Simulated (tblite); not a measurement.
## C5H6F2O: geometry relaxation

- system: C5H6F2O
- method: GFN2-xTB geometry optimisation, gas phase (tblite 0.8.0)

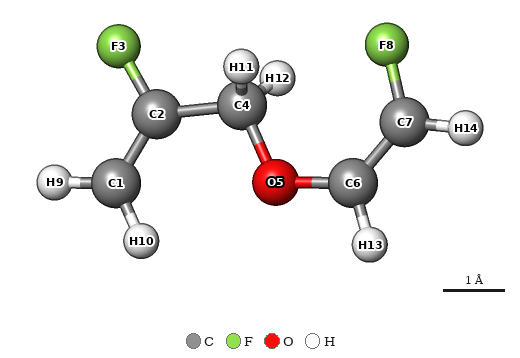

*The input geometry (ball-and-stick view, seen at a tilt; atoms are numbered from 1 in the order of the input).*

Bond lengths as drawn: C–C 1.34 to 1.51 Å, C–F 1.34 Å, C–H 1.08 to 1.09 Å and C–O 1.36 to 1.44 Å.

## Key numbers

```tsv
quantity	value
outcome	converged
total energy	−740.9332 eV
hardware	1 CPU thread, shared host
peak memory	0.18 GiB
```

## Input
```
{"job": {"xc": "GFN2-xTB", "basis": "xTB", "kind": "relax"}, "charge": 0, "multiplicity": 1}
C     -2.582000    -0.039500     0.133700
C     -1.625500     0.832600    -0.199500
F     -2.005400     2.062300    -0.571200
C     -0.138900     0.566900    -0.177100
O      0.139200    -0.780800     0.261500
C      1.446800    -1.159200     0.316400
C      2.560800    -0.463600     0.041000
F      2.563400     0.816700    -0.366600
H     -3.625200     0.263600     0.083400
H     -2.375500    -1.050300     0.458300
H      0.323000     1.269600     0.522100
H      0.246200     0.713900    -1.179900
H      1.498500    -2.188000     0.661800
H      3.574000    -0.844900     0.119700
```

The first line tells a small driver script what to run in tblite; the rest is the geometry in Å.

Launched with:
```bash
OMP_NUM_THREADS=1 python <driver script> task.json out
```

## Log
```
step      E/eV     max force
  0    -740.81912    2.006
  1    -740.86400    1.324
  2    -740.88680    0.636
  3    -740.89982    0.433
  4    -740.91787    0.318
  5    -740.92278    0.217
  6    -740.92635    0.152
  7    -740.92806    0.146
  8    -740.92931    0.101
  9    -740.92997    0.058
 10    -740.93029    0.044
 11    -740.93048    0.032
 12    -740.93068    0.039
 13    -740.93091    0.038
 14    -740.93114    0.044
 15    -740.93133    0.031
 16    -740.93148    0.034
 17    -740.93164    0.036
 18    -740.93179    0.033
 19    -740.93191    0.028
 20    -740.93201    0.029
 21    -740.93213    0.040
 22    -740.93231    0.049
 23    -740.93254    0.052
 24    -740.93276    0.037
 25    -740.93289    0.022
 26    -740.93295    0.018
 27    -740.93299    0.015
 28    -740.93301    0.012
 29    -740.93304    0.013
 30    -740.93306    0.021
 31    -740.93310    0.023
 32    -740.93313    0.015
 33    -740.93315    0.010
 34    -740.93317    0.011
 35    -740.93318    0.010
 36    -740.93320    0.009
 37    -740.93320    0.006
 38    -740.93321    0.006
 39    -740.93322    0.007
 40    -740.93322    0.007
 41    -740.93323    0.005
 42    -740.93323    0.002
```

## Trajectory as extended XYZ (Å, eV, eV/Å), 12 frames, from step=0 to step=42
```
14
Properties=species:S:1:pos:R:3:forces:R:3 step=0 energy=-740.81912
C    -2.5820   -0.0395    0.1337    0.2240   0.4150  -0.1510
C    -1.6255    0.8326   -0.1995   -0.7860  -1.7190   0.6720
F    -2.0054    2.0623   -0.5712    0.4220   0.3590  -0.1680
C    -0.1389    0.5669   -0.1771   -0.3450  -0.4100   0.4260
O     0.1392   -0.7808    0.2615    0.0780   0.6240  -0.2810
C     1.4468   -1.1592    0.3164    0.1380   0.4490  -0.0810
C     2.5608   -0.4636    0.0410   -0.4800  -0.8080   0.3060
F     2.5634    0.8167   -0.3666    0.0590   0.3480  -0.1390
H    -3.6252    0.2636    0.0834    0.3710  -0.1050   0.0210
H    -2.3755   -1.0503    0.4583    0.1110   0.3740  -0.1490
H     0.3230    1.2696    0.5221    0.1250   0.1610  -0.0620
H     0.2462    0.7139   -1.1799    0.2530   0.1440  -0.2970
H     1.4985   -2.1880    0.6618    0.1780   0.2490  -0.1290
H     3.5740   -0.8449    0.1197   -0.3490  -0.0800   0.0320
14
Properties=species:S:1:pos:R:3:forces:R:3 step=3 energy=-740.89982
C    -2.5932   -0.0449    0.1359    0.1370   0.1180  -0.0390
C    -1.6346    0.8007   -0.1846   -0.0620  -0.1400   0.0860
F    -1.9789    2.0579   -0.5727    0.3780  -0.2080   0.0320
C    -0.1485    0.5591   -0.1697    0.0540   0.0970  -0.0610
O     0.1426   -0.7641    0.2532   -0.1740  -0.0350   0.0020
C     1.4378   -1.1484    0.3166    0.0890   0.1740  -0.0320
C     2.5524   -0.4733    0.0457   -0.1660   0.0430   0.0110
F     2.5664    0.8189   -0.3687    0.0560  -0.0070  -0.0180
H    -3.6162    0.2607    0.0840   -0.2250   0.0190   0.0020
H    -2.3699   -1.0380    0.4530    0.0910  -0.1890   0.0450
H     0.3252    1.2764    0.5170   -0.0480   0.0790  -0.1060
H     0.2515    0.7208   -1.1834   -0.0470   0.1060   0.0800
H     1.5059   -2.1748    0.6552    0.0540   0.1070  -0.0610
H     3.5587   -0.8515    0.1221   -0.1390  -0.1650   0.0590
14
Properties=species:S:1:pos:R:3:forces:R:3 step=7 energy=-740.92806
C    -2.5987   -0.0522    0.1399   -0.0280  -0.0640   0.0260
C    -1.6297    0.7809   -0.1739   -0.0010   0.0980  -0.0520
F    -1.9220    2.0419   -0.5728    0.0010   0.0340  -0.0070
C    -0.1481    0.5584   -0.1688   -0.0260  -0.0200   0.0000
O     0.1306   -0.7620    0.2507    0.0490   0.0010   0.0170
C     1.4270   -1.1316    0.3156    0.0140  -0.0180  -0.0130
C     2.5406   -0.4628    0.0457   -0.0130   0.0480  -0.0160
F     2.5786    0.8245   -0.3740    0.0710   0.0180  -0.0120
H    -3.6303    0.2566    0.0857    0.1170  -0.0840   0.0220
H    -2.3602   -1.0510    0.4547   -0.0620   0.0490  -0.0130
H     0.3193    1.2924    0.5034   -0.0190   0.0020   0.0190
H     0.2461    0.7392   -1.1798   -0.0410   0.0000  -0.0040
H     1.5156   -2.1561    0.6449   -0.0030  -0.0190   0.0060
H     3.5307   -0.8786    0.1324   -0.0590  -0.0430   0.0260
14
Properties=species:S:1:pos:R:3:forces:R:3 step=11 energy=-740.93048
C    -2.5949   -0.0532    0.1404    0.0060   0.0110  -0.0080
C    -1.6302    0.7844   -0.1766    0.0010  -0.0060   0.0090
F    -1.9177    2.0461   -0.5743   -0.0300   0.0070  -0.0030
C    -0.1499    0.5580   -0.1684    0.0070   0.0090   0.0000
O     0.1314   -0.7615    0.2524   -0.0220   0.0110  -0.0040
C     1.4275   -1.1304    0.3135   -0.0180   0.0180  -0.0030
C     2.5390   -0.4582    0.0442    0.0100  -0.0190   0.0020
F     2.5894    0.8279   -0.3762    0.0300  -0.0100   0.0010
H    -3.6247    0.2470    0.0887   -0.0310  -0.0060   0.0040
H    -2.3645   -1.0515    0.4549    0.0260  -0.0100   0.0030
H     0.3155    1.2933    0.5039   -0.0010  -0.0020   0.0120
H     0.2403    0.7406   -1.1800    0.0010  -0.0100  -0.0120
H     1.5167   -2.1557    0.6442    0.0050   0.0230  -0.0100
H     3.5215   -0.8873    0.1370    0.0160  -0.0160   0.0080
14
Properties=species:S:1:pos:R:3:forces:R:3 step=15 energy=-740.93133
C    -2.5941   -0.0534    0.1396   -0.0200  -0.0180   0.0130
C    -1.6320    0.7874   -0.1764   -0.0220   0.0060  -0.0070
F    -1.9245    2.0479   -0.5750   -0.0140   0.0000   0.0030
C    -0.1514    0.5618   -0.1691   -0.0140  -0.0020   0.0010
O     0.1279   -0.7576    0.2518    0.0170  -0.0090  -0.0030
C     1.4243   -1.1251    0.3116    0.0160  -0.0090   0.0050
C     2.5407   -0.4605    0.0439    0.0100   0.0090   0.0000
F     2.6040    0.8247   -0.3767    0.0070   0.0040  -0.0030
H    -3.6271    0.2395    0.0912    0.0060   0.0020  -0.0040
H    -2.3592   -1.0511    0.4548    0.0260   0.0030  -0.0030
H     0.3140    1.2932    0.5072    0.0100   0.0200  -0.0210
H     0.2382    0.7385   -1.1823    0.0090   0.0260   0.0100
H     1.5180   -2.1494    0.6412   -0.0260  -0.0160   0.0060
H     3.5205   -0.8961    0.1417   -0.0030  -0.0170   0.0040
14
Properties=species:S:1:pos:R:3:forces:R:3 step=19 energy=-740.93191
C    -2.5955   -0.0556    0.1411    0.0250   0.0100  -0.0060
C    -1.6369    0.7890   -0.1770    0.0200  -0.0090   0.0050
F    -1.9330    2.0489   -0.5748   -0.0030  -0.0100   0.0040
C    -0.1544    0.5648   -0.1696    0.0120   0.0120  -0.0060
O     0.1284   -0.7550    0.2502   -0.0010   0.0220  -0.0050
C     1.4250   -1.1228    0.3111   -0.0060  -0.0020  -0.0020
C     2.5439   -0.4617    0.0444   -0.0040  -0.0170   0.0080
F     2.6157    0.8227   -0.3776   -0.0080  -0.0140   0.0060
H    -3.6292    0.2343    0.0925    0.0030  -0.0160   0.0050
H    -2.3494   -1.0511    0.4544   -0.0060  -0.0030   0.0020
H     0.3140    1.2972    0.5043   -0.0160   0.0070  -0.0080
H     0.2380    0.7430   -1.1815   -0.0110   0.0170  -0.0030
H     1.5132   -2.1482    0.6404   -0.0080  -0.0010   0.0040
H     3.5196   -0.9060    0.1457    0.0040   0.0040  -0.0030
14
Properties=species:S:1:pos:R:3:forces:R:3 step=22 energy=-740.93231
C    -2.5930   -0.0568    0.1417   -0.0120  -0.0330   0.0070
C    -1.6368    0.7894   -0.1770   -0.0080   0.0150  -0.0050
F    -1.9391    2.0476   -0.5739    0.0070   0.0180  -0.0060
C    -0.1548    0.5693   -0.1713    0.0120   0.0040  -0.0030
O     0.1293   -0.7494    0.2481   -0.0140  -0.0150   0.0040
C     1.4242   -1.1221    0.3106   -0.0180  -0.0060   0.0040
C     2.5456   -0.4651    0.0461    0.0050  -0.0060  -0.0020
F     2.6221    0.8184   -0.3770   -0.0150  -0.0050   0.0050
H    -3.6287    0.2272    0.0943    0.0200  -0.0060   0.0030
H    -2.3436   -1.0513    0.4546   -0.0030  -0.0180   0.0070
H     0.3114    1.3025    0.5007    0.0110   0.0360   0.0320
H     0.2359    0.7504   -1.1819    0.0060   0.0120  -0.0470
H     1.5076   -2.1478    0.6408   -0.0080   0.0070   0.0010
H     3.5193   -0.9125    0.1479    0.0170  -0.0030   0.0000
14
Properties=species:S:1:pos:R:3:forces:R:3 step=26 energy=-740.93295
C    -2.5878   -0.0627    0.1432    0.0110  -0.0010  -0.0020
C    -1.6384    0.7913   -0.1774   -0.0020  -0.0010  -0.0030
F    -1.9495    2.0479   -0.5732    0.0010   0.0020  -0.0020
C    -0.1538    0.5799   -0.1753   -0.0050   0.0110   0.0000
O     0.1291   -0.7399    0.2441    0.0020   0.0140  -0.0090
C     1.4212   -1.1217    0.3103    0.0010   0.0050   0.0020
C     2.5486   -0.4733    0.0489   -0.0060   0.0010  -0.0070
F     2.6296    0.8097   -0.3750   -0.0090   0.0040   0.0010
H    -3.6250    0.2142    0.0980    0.0040   0.0030   0.0020
H    -2.3333   -1.0560    0.4563    0.0100  -0.0100   0.0020
H     0.3085    1.3165    0.4983    0.0070  -0.0120  -0.0020
H     0.2331    0.7651   -1.1884    0.0040  -0.0120   0.0130
H     1.4953   -2.1474    0.6422   -0.0070  -0.0020   0.0010
H     3.5214   -0.9239    0.1515   -0.0120  -0.0020   0.0030
14
Properties=species:S:1:pos:R:3:forces:R:3 step=30 energy=-740.93306
C    -2.5856   -0.0643    0.1433   -0.0020  -0.0010   0.0010
C    -1.6383    0.7918   -0.1779    0.0050   0.0040   0.0020
F    -1.9508    2.0482   -0.5735   -0.0060  -0.0030   0.0000
C    -0.1538    0.5823   -0.1757    0.0070  -0.0110   0.0010
O     0.1288   -0.7375    0.2427   -0.0100  -0.0160   0.0090
C     1.4201   -1.1209    0.3106   -0.0080  -0.0020  -0.0020
C     2.5478   -0.4740    0.0481   -0.0040   0.0040   0.0020
F     2.6288    0.8094   -0.3745   -0.0010   0.0020  -0.0020
H    -3.6231    0.2125    0.0990    0.0070  -0.0060   0.0020
H    -2.3300   -1.0578    0.4565    0.0070   0.0100  -0.0050
H     0.3097    1.3171    0.4982    0.0040   0.0060   0.0030
H     0.2338    0.7655   -1.1881    0.0070   0.0060  -0.0090
H     1.4922   -2.1469    0.6424   -0.0050   0.0050  -0.0010
H     3.5196   -0.9258    0.1524   -0.0020   0.0020  -0.0010
14
Properties=species:S:1:pos:R:3:forces:R:3 step=34 energy=-740.93317
C    -2.5821   -0.0654    0.1435    0.0010   0.0020   0.0020
C    -1.6370    0.7928   -0.1782   -0.0030   0.0020  -0.0020
F    -1.9539    2.0478   -0.5739    0.0050   0.0060  -0.0010
C    -0.1526    0.5837   -0.1762   -0.0040   0.0040  -0.0020
O     0.1265   -0.7367    0.2426    0.0000   0.0060  -0.0010
C     1.4173   -1.1206    0.3104   -0.0010  -0.0040   0.0000
C     2.5454   -0.4743    0.0478   -0.0040   0.0000   0.0070
F     2.6275    0.8093   -0.3743    0.0010  -0.0030  -0.0020
H    -3.6199    0.2093    0.1006   -0.0050  -0.0040   0.0000
H    -2.3239   -1.0581    0.4558    0.0070  -0.0020   0.0010
H     0.3119    1.3181    0.4981   -0.0020  -0.0040  -0.0020
H     0.2359    0.7668   -1.1886    0.0010  -0.0010   0.0020
H     1.4875   -2.1462    0.6428    0.0070  -0.0080   0.0010
H     3.5168   -0.9269    0.1531   -0.0030   0.0060  -0.0030
14
Properties=species:S:1:pos:R:3:forces:R:3 step=38 energy=-740.93321
C    -2.5810   -0.0655    0.1439   -0.0010   0.0010  -0.0020
C    -1.6370    0.7938   -0.1786    0.0000   0.0020  -0.0020
F    -1.9538    2.0488   -0.5741    0.0020   0.0020   0.0000
C    -0.1526    0.5844   -0.1766    0.0000  -0.0030   0.0020
O     0.1254   -0.7362    0.2427    0.0010  -0.0040  -0.0010
C     1.4159   -1.1213    0.3104    0.0020   0.0020   0.0020
C     2.5438   -0.4742    0.0488    0.0030  -0.0010  -0.0020
F     2.6269    0.8089   -0.3746   -0.0060   0.0000   0.0010
H    -3.6195    0.2072    0.1013    0.0000  -0.0040   0.0020
H    -2.3203   -1.0579    0.4555    0.0030   0.0050   0.0000
H     0.3123    1.3180    0.4979   -0.0020   0.0020   0.0010
H     0.2369    0.7672   -1.1887   -0.0020  -0.0010   0.0000
H     1.4870   -2.1471    0.6429   -0.0010   0.0030  -0.0020
H     3.5153   -0.9264    0.1528    0.0030  -0.0030   0.0010
14
Properties=species:S:1:pos:R:3:forces:R:3 step=42 energy=-740.93323
C    -2.5805   -0.0652    0.1436   -0.0010  -0.0010   0.0000
C    -1.6371    0.7946   -0.1791    0.0000   0.0000   0.0020
F    -1.9534    2.0498   -0.5742    0.0010   0.0000   0.0000
C    -0.1528    0.5844   -0.1766    0.0000   0.0000  -0.0010
O     0.1250   -0.7363    0.2424    0.0010   0.0000   0.0020
C     1.4156   -1.1213    0.3108    0.0000  -0.0010  -0.0020
C     2.5435   -0.4746    0.0490    0.0000   0.0000  -0.0020
F     2.6255    0.8085   -0.3745    0.0010   0.0010   0.0010
H    -3.6195    0.2052    0.1019    0.0000   0.0000   0.0000
H    -2.3178   -1.0570    0.4553    0.0010   0.0000   0.0000
H     0.3120    1.3182    0.4979   -0.0010  -0.0010   0.0010
H     0.2369    0.7671   -1.1886    0.0000   0.0000  -0.0020
H     1.4866   -2.1472    0.6427   -0.0010  -0.0010   0.0010
H     3.5152   -0.9267    0.1529    0.0000   0.0010   0.0010
```

Timing: the GFN2-xTB geometry optimisation behind this (14 atoms in its input) took 0.22 s (wall time) on one thread of Arm Neoverse V1. The machine was shared, so the time is rough.
